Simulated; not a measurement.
## Molecular dynamics of SiN2H6 (part 1 of 3)

- system: SiN2H6
- method: RKS B3LYP/def2-SVP

It belongs to a series of runs on one base structure; here: dynamics from the highest image of the converged band. Figures and captions count atoms from 1; the log counts them from 0 in places.

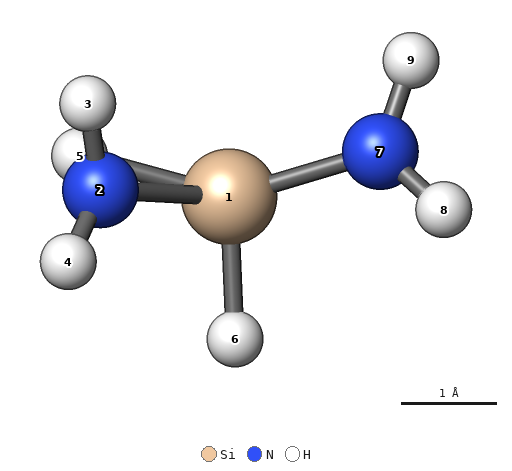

Fig. 1: The input geometry (ball-and-stick view, seen at a tilt; atoms are numbered from 1 in the order of the input). Bond lengths as drawn: H–N 1.01 to 1.03 Å, H–Si 1.50 to 1.63 Å and N–Si 1.73 to 1.94 Å.

### Input file
```yaml
crystal:
  periodic: [false, false, false]
  atoms:
    - { symbol: Si, position_ang: [0.283591, -0.1367, -0.302725] }
    - { symbol: "N", position_ang: [1.034413, -0.045279, 1.481336] }
    - { symbol: H, position_ang: [1.465335, -0.902211, 1.830318] }
    - { symbol: H, position_ang: [0.764972, 0.565049, 2.262887] }
    - { symbol: H, position_ang: [1.768472, 0.127562, 0.322973] }
    - { symbol: H, position_ang: [-0.486973, 1.148, -0.211708] }
    - { symbol: "N", position_ang: [-0.927329, -1.35104, -0.541726] }
    - { symbol: H, position_ang: [-1.909301, -1.239967, -0.305734] }
    - { symbol: H, position_ang: [-0.703181, -2.294914, -0.834822] }
basis:
  gaussian: { orbitals: def2-SVP }
hamiltonian:
  xc: b3lyp
md:
  timestep: 0.5
  n_steps: 200
  ensemble: nve
  temperature: 300.0
  initial_velocities: maxwell_boltzmann
  seed: 5228
```

Machine: 1 thread of AMD EPYC (Zen 3), 32 GiB of memory available, shared host.

Launched with:
```bash
dft run input.yaml --threads 1 --pin off --max-ram 2048MiB --backend cpu --events-out ev --progress --plain --runs-dir out
```

### The program's output
```
Engine: dft, x86_64-unknown-linux-gnu
Functional definition: B3LYP
  parameter a0 = 0.2
  parameter ax = 0.72
  parameter ac = 0.81
  exchange = (1 - a0 - ax)*slater_x + ax*b88_x + a0*exact_x
  correlation = (1 - ac)*vwn_rpa_c + ac*lyp_c
821 factors; integrals over basis functions are off by at most 4.3e-4 eV
mean field evaluation 1: about -10939.0069 eV, gradient 7.2e1 eV
mean field evaluation 2: about -10919.7215 eV, gradient 1.1e2 eV
mean field evaluation 4: about -10949.2756 eV, gradient 9.7e0 eV
mean field evaluation 8: about -10949.5032 eV, gradient 2.6e-1 eV
mean field evaluation 16: about -10949.5034 eV, gradient 3.5e-5 eV
mean field -10949.50341931 eV, -402.3868288197 hartree, gradient 3.5e-5 eV, S^2 0.000000; 0 other end points of the search recorded, 0 dependent functions left out
the calculation of the forces begins
reference -10949.50366069 eV, -402.3868376904 hartree; 17, 17 occupied and 59, 59 virtual orbitals, 821 factors
md step     0: t =     0.00 fs  T =   300.0 K  F+E_penalty+E_count = -10949.50341931 eV  E_kin = 0.271446 eV  conserved = -10949.23197331 eV  (25 SCF iters)
these checks for a lower state are left out or cut short: starts, cluster_reference, orbital_swaps, neighbouring_geometries, increment
821 factors; integrals over basis functions are off by at most 4.5e-4 eV
mean field -10949.49559691 eV, -402.3865413519 hartree, gradient 2.6e-5 eV, S^2 0.000000; 0 other end points of the search recorded, 0 dependent functions left out
the calculation of the forces begins
reference -10949.49583759 eV, -402.3865501966 hartree; 17, 17 occupied and 59, 59 virtual orbitals, 821 factors
md step     1: t =     0.50 fs  T =   291.5 K  F+E_penalty+E_count = -10949.49559691 eV  E_kin = 0.263759 eV  conserved = -10949.23183818 eV  (25 SCF iters)
[... from here on the SCF iterations and repeated set-up lines of each step are left out, up to the last step ...]
md step     2: t =     1.00 fs  T =   268.3 K  F+E_penalty+E_count = -10949.47423774 eV  E_kin = 0.242746 eV  conserved = -10949.23149213 eV  (25 SCF iters)
md step     3: t =     1.50 fs  T =   236.2 K  F+E_penalty+E_count = -10949.44475586 eV  E_kin = 0.213690 eV  conserved = -10949.23106538 eV  (25 SCF iters)
md step     4: t =     2.00 fs  T =   202.4 K  F+E_penalty+E_count = -10949.41387069 eV  E_kin = 0.183181 eV  conserved = -10949.23068999 eV  (25 SCF iters)
md step     5: t =     2.50 fs  T =   173.6 K  F+E_penalty+E_count = -10949.38752045 eV  E_kin = 0.157059 eV  conserved = -10949.23046177 eV  (25 SCF iters)
md step     6: t =     3.00 fs  T =   153.5 K  F+E_penalty+E_count = -10949.36932764 eV  E_kin = 0.138906 eV  conserved = -10949.23042211 eV  (25 SCF iters)
md step     7: t =     3.50 fs  T =   143.0 K  F+E_penalty+E_count = -10949.35993449 eV  E_kin = 0.129380 eV  conserved = -10949.23055411 eV  (25 SCF iters)
md step     8: t =     4.00 fs  T =   139.8 K  F+E_penalty+E_count = -10949.35728352 eV  E_kin = 0.126495 eV  conserved = -10949.23078834 eV  (25 SCF iters)
md step     9: t =     4.50 fs  T =   140.0 K  F+E_penalty+E_count = -10949.35773929 eV  E_kin = 0.126720 eV  conserved = -10949.23101928 eV  (25 SCF iters)
md step    10: t =     5.00 fs  T =   140.0 K  F+E_penalty+E_count = -10949.35777103 eV  E_kin = 0.126636 eV  conserved = -10949.23113458 eV  (25 SCF iters)
md step    11: t =     5.50 fs  T =   137.7 K  F+E_penalty+E_count = -10949.35569819 eV  E_kin = 0.124637 eV  conserved = -10949.23106139 eV  (25 SCF iters)
md step    12: t =     6.00 fs  T =   134.8 K  F+E_penalty+E_count = -10949.35277199 eV  E_kin = 0.121957 eV  conserved = -10949.23081498 eV  (25 SCF iters)
md step    13: t =     6.50 fs  T =   135.2 K  F+E_penalty+E_count = -10949.35287478 eV  E_kin = 0.122361 eV  conserved = -10949.23051391 eV  (25 SCF iters)
md step    14: t =     7.00 fs  T =   144.0 K  F+E_penalty+E_count = -10949.36065387 eV  E_kin = 0.130322 eV  conserved = -10949.23033180 eV  (25 SCF iters)
md step    15: t =     7.50 fs  T =   164.1 K  F+E_penalty+E_count = -10949.37887993 eV  E_kin = 0.148486 eV  conserved = -10949.23039377 eV  (25 SCF iters)
md step    16: t =     8.00 fs  T =   194.4 K  F+E_penalty+E_count = -10949.40657282 eV  E_kin = 0.175880 eV  conserved = -10949.23069263 eV  (25 SCF iters)
md step    17: t =     8.50 fs  T =   229.9 K  F+E_penalty+E_count = -10949.43913677 eV  E_kin = 0.208049 eV  conserved = -10949.23108742 eV  (25 SCF iters)
md step    18: t =     9.00 fs  T =   264.3 K  F+E_penalty+E_count = -10949.47049574 eV  E_kin = 0.239105 eV  conserved = -10949.23139061 eV  (25 SCF iters)
md step    19: t =     9.50 fs  T =   292.3 K  F+E_penalty+E_count = -10949.49597255 eV  E_kin = 0.264505 eV  conserved = -10949.23146724 eV  (27 SCF iters)
md step    20: t =    10.00 fs  T =   312.9 K  F+E_penalty+E_count = -10949.51439559 eV  E_kin = 0.283106 eV  conserved = -10949.23128956 eV  (26 SCF iters)
md step    21: t =    10.50 fs  T =   329.0 K  F+E_penalty+E_count = -10949.52857775 eV  E_kin = 0.297650 eV  conserved = -10949.23092808 eV  (25 SCF iters)
md step    22: t =    11.00 fs  T =   346.8 K  F+E_penalty+E_count = -10949.54426311 eV  E_kin = 0.313759 eV  conserved = -10949.23050400 eV  (26 SCF iters)
md step    23: t =    11.50 fs  T =   373.7 K  F+E_penalty+E_count = -10949.56825245 eV  E_kin = 0.338116 eV  conserved = -10949.23013635 eV  (25 SCF iters)
md step    24: t =    12.00 fs  T =   416.2 K  F+E_penalty+E_count = -10949.60652667 eV  E_kin = 0.376620 eV  conserved = -10949.22990705 eV  (25 SCF iters)
md step    25: t =    12.50 fs  T =   478.6 K  F+E_penalty+E_count = -10949.66293918 eV  E_kin = 0.433092 eV  conserved = -10949.22984717 eV  (25 SCF iters)
md step    26: t =    13.00 fs  T =   562.3 K  F+E_penalty+E_count = -10949.73871527 eV  E_kin = 0.508776 eV  conserved = -10949.22993948 eV  (24 SCF iters)
md step    27: t =    13.50 fs  T =   666.0 K  F+E_penalty+E_count = -10949.83274347 eV  E_kin = 0.602617 eV  conserved = -10949.23012680 eV  (24 SCF iters)
md step    28: t =    14.00 fs  T =   787.1 K  F+E_penalty+E_count = -10949.94251573 eV  E_kin = 0.712189 eV  conserved = -10949.23032656 eV  (24 SCF iters)
md step    29: t =    14.50 fs  T =   922.8 K  F+E_penalty+E_count = -10950.06546297 eV  E_kin = 0.835009 eV  conserved = -10949.23045429 eV  (24 SCF iters)
md step    30: t =    15.00 fs  T =  1071.8 K  F+E_penalty+E_count = -10950.20027501 eV  E_kin = 0.969812 eV  conserved = -10949.23046339 eV  (25 SCF iters)
md step    31: t =    15.50 fs  T =  1234.8 K  F+E_penalty+E_count = -10950.34760951 eV  E_kin = 1.117232 eV  conserved = -10949.23037716 eV  (25 SCF iters)
md step    32: t =    16.00 fs  T =  1414.0 K  F+E_penalty+E_count = -10950.50967469 eV  E_kin = 1.279375 eV  conserved = -10949.23029945 eV  (24 SCF iters)
md step    33: t =    16.50 fs  T =  1611.6 K  F+E_penalty+E_count = -10950.68859555 eV  E_kin = 1.458219 eV  conserved = -10949.23037620 eV  (24 SCF iters)
md step    34: t =    17.00 fs  T =  1827.4 K  F+E_penalty+E_count = -10950.88416069 eV  E_kin = 1.653435 eV  conserved = -10949.23072567 eV  (24 SCF iters)
md step    35: t =    17.50 fs  T =  2056.3 K  F+E_penalty+E_count = -10951.09199741 eV  E_kin = 1.860616 eV  conserved = -10949.23138181 eV  (23 SCF iters)
md step    36: t =    18.00 fs  T =  2288.7 K  F+E_penalty+E_count = -10951.30309534 eV  E_kin = 2.070831 eV  conserved = -10949.23226387 eV  (23 SCF iters)
md step    37: t =    18.50 fs  T =  2510.9 K  F+E_penalty+E_count = -10951.50508282 eV  E_kin = 2.271883 eV  conserved = -10949.23319967 eV  (24 SCF iters)
md step    38: t =    19.00 fs  T =  2708.7 K  F+E_penalty+E_count = -10951.68487131 eV  E_kin = 2.450877 eV  conserved = -10949.23399477 eV  (24 SCF iters)
md step    39: t =    19.50 fs  T =  2870.3 K  F+E_penalty+E_count = -10951.83158739 eV  E_kin = 2.597073 eV  conserved = -10949.23451470 eV  (24 SCF iters)
md step    40: t =    20.00 fs  T =  2988.3 K  F+E_penalty+E_count = -10951.93856658 eV  E_kin = 2.703840 eV  conserved = -10949.23472692 eV  (24 SCF iters)
md step    41: t =    20.50 fs  T =  3060.4 K  F+E_penalty+E_count = -10952.00378888 eV  E_kin = 2.769105 eV  conserved = -10949.23468395 eV  (24 SCF iters)
md step    42: t =    21.00 fs  T =  3088.5 K  F+E_penalty+E_count = -10952.02899193 eV  E_kin = 2.794512 eV  conserved = -10949.23447954 eV  (24 SCF iters)
md step    43: t =    21.50 fs  T =  3076.8 K  F+E_penalty+E_count = -10952.01815147 eV  E_kin = 2.783946 eV  conserved = -10949.23420594 eV  (24 SCF iters)
md step    44: t =    22.00 fs  T =  3030.5 K  F+E_penalty+E_count = -10951.97599988 eV  E_kin = 2.742070 eV  conserved = -10949.23392978 eV  (24 SCF iters)
md step    45: t =    22.50 fs  T =  2954.5 K  F+E_penalty+E_count = -10951.90698476 eV  E_kin = 2.673302 eV  conserved = -10949.23368304 eV  (24 SCF iters)
md step    46: t =    23.00 fs  T =  2852.9 K  F+E_penalty+E_count = -10951.81482286 eV  E_kin = 2.581362 eV  conserved = -10949.23346071 eV  (24 SCF iters)
md step    47: t =    23.50 fs  T =  2729.2 K  F+E_penalty+E_count = -10951.70265447 eV  E_kin = 2.469425 eV  conserved = -10949.23322965 eV  (25 SCF iters)
md step    48: t =    24.00 fs  T =  2586.9 K  F+E_penalty+E_count = -10951.57363753 eV  E_kin = 2.340692 eV  conserved = -10949.23294599 eV  (25 SCF iters)
md step    49: t =    24.50 fs  T =  2430.4 K  F+E_penalty+E_count = -10951.43166825 eV  E_kin = 2.199085 eV  conserved = -10949.23258276 eV  (24 SCF iters)
md step    50: t =    25.00 fs  T =  2265.3 K  F+E_penalty+E_count = -10951.28183940 eV  E_kin = 2.049693 eV  conserved = -10949.23214656 eV  (24 SCF iters)
md step    51: t =    25.50 fs  T =  2098.4 K  F+E_penalty+E_count = -10951.13036695 eV  E_kin = 1.898686 eV  conserved = -10949.23168108 eV  (24 SCF iters)
md step    52: t =    26.00 fs  T =  1937.0 K  F+E_penalty+E_count = -10950.98392507 eV  E_kin = 1.752665 eV  conserved = -10949.23126053 eV  (24 SCF iters)
md step    53: t =    26.50 fs  T =  1787.7 K  F+E_penalty+E_count = -10950.84850900 eV  E_kin = 1.617535 eV  conserved = -10949.23097438 eV  (24 SCF iters)
md step    54: t =    27.00 fs  T =  1654.7 K  F+E_penalty+E_count = -10950.72809806 eV  E_kin = 1.497206 eV  conserved = -10949.23089212 eV  (24 SCF iters)
md step    55: t =    27.50 fs  T =  1539.1 K  F+E_penalty+E_count = -10950.62366440 eV  E_kin = 1.392651 eV  conserved = -10949.23101385 eV  (24 SCF iters)
md step    56: t =    28.00 fs  T =  1439.0 K  F+E_penalty+E_count = -10950.53323967 eV  E_kin = 1.301992 eV  conserved = -10949.23124796 eV  (24 SCF iters)
md step    57: t =    28.50 fs  T =  1350.4 K  F+E_penalty+E_count = -10950.45331286 eV  E_kin = 1.221857 eV  conserved = -10949.23145629 eV  (24 SCF iters)
md step    58: t =    29.00 fs  T =  1270.3 K  F+E_penalty+E_count = -10950.38088863 eV  E_kin = 1.149353 eV  conserved = -10949.23153529 eV  (24 SCF iters)
md step    59: t =    29.50 fs  T =  1197.5 K  F+E_penalty+E_count = -10950.31502173 eV  E_kin = 1.083551 eV  conserved = -10949.23147064 eV  (24 SCF iters)
md step    60: t =    30.00 fs  T =  1133.6 K  F+E_penalty+E_count = -10950.25704936 eV  E_kin = 1.025724 eV  conserved = -10949.23132575 eV  (24 SCF iters)
md step    61: t =    30.50 fs  T =  1081.3 K  F+E_penalty+E_count = -10950.20962605 eV  E_kin = 0.978424 eV  conserved = -10949.23120193 eV  (24 SCF iters)
md step    62: t =    31.00 fs  T =  1043.3 K  F+E_penalty+E_count = -10950.17517462 eV  E_kin = 0.943977 eV  conserved = -10949.23119739 eV  (26 SCF iters)
md step    63: t =    31.50 fs  T =  1020.1 K  F+E_penalty+E_count = -10950.15438398 eV  E_kin = 0.923000 eV  conserved = -10949.23138437 eV  (24 SCF iters)
md step    64: t =    32.00 fs  T =  1009.4 K  F+E_penalty+E_count = -10950.14514201 eV  E_kin = 0.913347 eV  conserved = -10949.23179510 eV  (24 SCF iters)
md step    65: t =    32.50 fs  T =  1005.4 K  F+E_penalty+E_count = -10950.14213808 eV  E_kin = 0.909729 eV  conserved = -10949.23240947 eV  (25 SCF iters)
md step    66: t =    33.00 fs  T =   999.3 K  F+E_penalty+E_count = -10950.13735795 eV  E_kin = 0.904228 eV  conserved = -10949.23313008 eV  (25 SCF iters)
md step    67: t =    33.50 fs  T =   981.5 K  F+E_penalty+E_count = -10950.12181125 eV  E_kin = 0.888060 eV  conserved = -10949.23375102 eV  (24 SCF iters)
md step    68: t =    34.00 fs  T =   944.9 K  F+E_penalty+E_count = -10950.08886981 eV  E_kin = 0.854926 eV  conserved = -10949.23394358 eV  (24 SCF iters)
md step    69: t =    34.50 fs  T =   890.7 K  F+E_penalty+E_count = -10950.03926973 eV  E_kin = 0.805959 eV  conserved = -10949.23331121 eV  (24 SCF iters)
md step    70: t =    35.00 fs  T =   834.5 K  F+E_penalty+E_count = -10949.98664794 eV  E_kin = 0.755031 eV  conserved = -10949.23161692 eV  (24 SCF iters)
md step    71: t =    35.50 fs  T =   807.9 K  F+E_penalty+E_count = -10949.96013177 eV  E_kin = 0.730969 eV  conserved = -10949.22916277 eV  (24 SCF iters)
md step    72: t =    36.00 fs  T =   852.8 K  F+E_penalty+E_count = -10949.99865448 eV  E_kin = 0.771614 eV  conserved = -10949.22704013 eV  (24 SCF iters)
md step    73: t =    36.50 fs  T =  1003.1 K  F+E_penalty+E_count = -10950.13430692 eV  E_kin = 0.907613 eV  conserved = -10949.22669393 eV  (24 SCF iters)
md step    74: t =    37.00 fs  T =  1263.2 K  F+E_penalty+E_count = -10950.37173303 eV  E_kin = 1.142934 eV  conserved = -10949.22879889 eV  (24 SCF iters)
md step    75: t =    37.50 fs  T =  1598.8 K  F+E_penalty+E_count = -10950.67918496 eV  E_kin = 1.446656 eV  conserved = -10949.23252925 eV  (24 SCF iters)
md step    76: t =    38.00 fs  T =  1950.1 K  F+E_penalty+E_count = -10951.00063389 eV  E_kin = 1.764462 eV  conserved = -10949.23617174 eV  (24 SCF iters)
md step    77: t =    38.50 fs  T =  2256.7 K  F+E_penalty+E_count = -10951.28032196 eV  E_kin = 2.041929 eV  conserved = -10949.23839338 eV  (24 SCF iters)
md step    78: t =    39.00 fs  T =  2479.4 K  F+E_penalty+E_count = -10951.48232264 eV  E_kin = 2.243444 eV  conserved = -10949.23887822 eV  (24 SCF iters)
md step    79: t =    39.50 fs  T =  2605.8 K  F+E_penalty+E_count = -10951.59587854 eV  E_kin = 2.357794 eV  conserved = -10949.23808424 eV  (24 SCF iters)
md step    80: t =    40.00 fs  T =  2644.4 K  F+E_penalty+E_count = -10951.62943705 eV  E_kin = 2.392746 eV  conserved = -10949.23669151 eV  (24 SCF iters)
md step    81: t =    40.50 fs  T =  2614.6 K  F+E_penalty+E_count = -10951.60101731 eV  E_kin = 2.365782 eV  conserved = -10949.23523580 eV  (24 SCF iters)
md step    82: t =    41.00 fs  T =  2537.8 K  F+E_penalty+E_count = -10951.53028933 eV  E_kin = 2.296279 eV  conserved = -10949.23401048 eV  (24 SCF iters)
md step    83: t =    41.50 fs  T =  2432.4 K  F+E_penalty+E_count = -10951.43402939 eV  E_kin = 2.200915 eV  conserved = -10949.23311390 eV  (24 SCF iters)
md step    84: t =    42.00 fs  T =  2312.0 K  F+E_penalty+E_count = -10951.32448259 eV  E_kin = 2.091962 eV  conserved = -10949.23252013 eV  (24 SCF iters)
md step    85: t =    42.50 fs  T =  2185.5 K  F+E_penalty+E_count = -10951.20959992 eV  E_kin = 1.977450 eV  conserved = -10949.23215007 eV  (24 SCF iters)
md step    86: t =    43.00 fs  T =  2058.1 K  F+E_penalty+E_count = -10951.09414979 eV  E_kin = 1.862234 eV  conserved = -10949.23191605 eV  (24 SCF iters)
md step    87: t =    43.50 fs  T =  1933.2 K  F+E_penalty+E_count = -10950.98098549 eV  E_kin = 1.749234 eV  conserved = -10949.23175115 eV  (24 SCF iters)
md step    88: t =    44.00 fs  T =  1813.0 K  F+E_penalty+E_count = -10950.87203976 eV  E_kin = 1.640429 eV  conserved = -10949.23161061 eV  (24 SCF iters)
md step    89: t =    44.50 fs  T =  1699.3 K  F+E_penalty+E_count = -10950.76899542 eV  E_kin = 1.537536 eV  conserved = -10949.23145895 eV  (23 SCF iters)
md step    90: t =    45.00 fs  T =  1594.3 K  F+E_penalty+E_count = -10950.67381319 eV  E_kin = 1.442548 eV  conserved = -10949.23126502 eV  (24 SCF iters)
md step    91: t =    45.50 fs  T =  1501.0 K  F+E_penalty+E_count = -10950.58917381 eV  E_kin = 1.358154 eV  conserved = -10949.23101963 eV  (24 SCF iters)
md step    92: t =    46.00 fs  T =  1423.3 K  F+E_penalty+E_count = -10950.51857725 eV  E_kin = 1.287820 eV  conserved = -10949.23075735 eV  (24 SCF iters)
md step    93: t =    46.50 fs  T =  1365.2 K  F+E_penalty+E_count = -10950.46582247 eV  E_kin = 1.235279 eV  conserved = -10949.23054311 eV  (24 SCF iters)
md step    94: t =    47.00 fs  T =  1330.3 K  F+E_penalty+E_count = -10950.43406875 eV  E_kin = 1.203644 eV  conserved = -10949.23042477 eV  (23 SCF iters)
md step    95: t =    47.50 fs  T =  1320.4 K  F+E_penalty+E_count = -10950.42513596 eV  E_kin = 1.194736 eV  conserved = -10949.23040038 eV  (24 SCF iters)
md step    96: t =    48.00 fs  T =  1336.3 K  F+E_penalty+E_count = -10950.43951368 eV  E_kin = 1.209082 eV  conserved = -10949.23043145 eV  (24 SCF iters)
md step    97: t =    48.50 fs  T =  1377.5 K  F+E_penalty+E_count = -10950.47690019 eV  E_kin = 1.246415 eV  conserved = -10949.23048507 eV  (24 SCF iters)
md step    98: t =    49.00 fs  T =  1443.5 K  F+E_penalty+E_count = -10950.53668210 eV  E_kin = 1.306121 eV  conserved = -10949.23056125 eV  (24 SCF iters)
md step    99: t =    49.50 fs  T =  1533.2 K  F+E_penalty+E_count = -10950.61793868 eV  E_kin = 1.387245 eV  conserved = -10949.23069358 eV  (24 SCF iters)
md step   100: t =    50.00 fs  T =  1644.6 K  F+E_penalty+E_count = -10950.71895965 eV  E_kin = 1.488031 eV  conserved = -10949.23092821 eV  (24 SCF iters)
md step   101: t =    50.50 fs  T =  1774.1 K  F+E_penalty+E_count = -10950.83654080 eV  E_kin = 1.605227 eV  conserved = -10949.23131332 eV  (24 SCF iters)
md step   102: t =    51.00 fs  T =  1915.7 K  F+E_penalty+E_count = -10950.96526827 eV  E_kin = 1.733371 eV  conserved = -10949.23189744 eV  (24 SCF iters)
md step   103: t =    51.50 fs  T =  2060.2 K  F+E_penalty+E_count = -10951.09683040 eV  E_kin = 1.864092 eV  conserved = -10949.23273880 eV  (24 SCF iters)
md step   104: t =    52.00 fs  T =  2194.2 K  F+E_penalty+E_count = -10951.21924503 eV  E_kin = 1.985330 eV  conserved = -10949.23391493 eV  (24 SCF iters)
md step   105: t =    52.50 fs  T =  2299.3 K  F+E_penalty+E_count = -10951.31593096 eV  E_kin = 2.080429 eV  conserved = -10949.23550185 eV  (25 SCF iters)
md step   106: t =    53.00 fs  T =  2351.4 K  F+E_penalty+E_count = -10951.36503123 eV  E_kin = 2.127551 eV  conserved = -10949.23748041 eV  (24 SCF iters)
```

Cost: the B3LYP/def2-SVP dynamics run behind this (9 atoms in its input) needed 5.6 min of wall time on one thread of AMD EPYC 7R43 (Zen 3). The machine was shared, so the time is rough. The program was a development build.
